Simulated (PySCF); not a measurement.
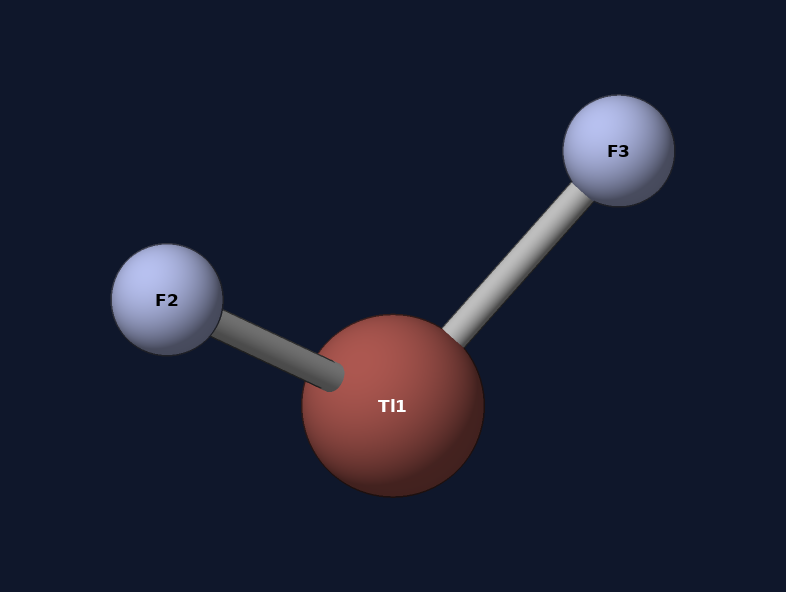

The questions are on atomic polar tensor charges. State: charge −1, singlet. The geometry was computed by an optimisation with PBE0/def2-TZVPD with core potentials. Method: RKS-based PBE0, Tl def2-TZVPD with ECP60, F def2-TZVPD; scalar-relativistic core potentials; density fitting (PySCF 2.14.0).

Give the atomic polar tensor charges atom by atom.

```
atom  value (e)
 Tl1       0.78
  F2      −0.89
  F3      −0.89
```

Cost: the PySCF run behind this (3 atoms in its input) needed 18 s of wall time on 4 threads (processor not recorded).
